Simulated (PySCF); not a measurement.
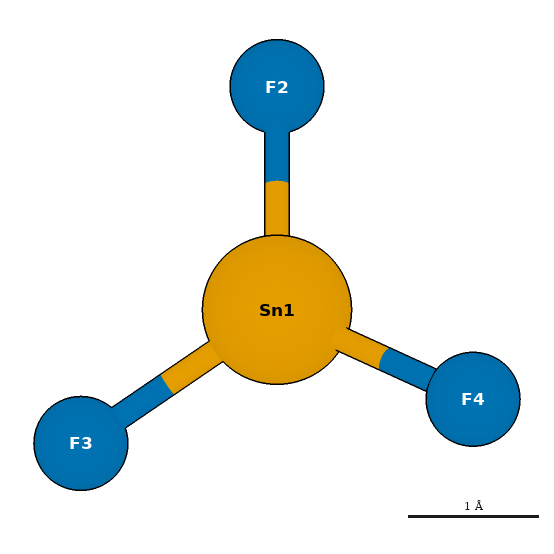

Charge +1, singlet. The geometry was computed by an optimisation with PBE0/def2-TZVP with core potentials.

### Describe the coordination of atom 1.

Sn1 has 3 neighbours (F2 at 1.84, F3 at 1.84, F4 at 1.84 Å); the arrangement is trigonal planar.

The run behind this (4 atoms in its input) took 38 s on 4 threads of Arm Neoverse V1. The host was shared, so the time is rough.
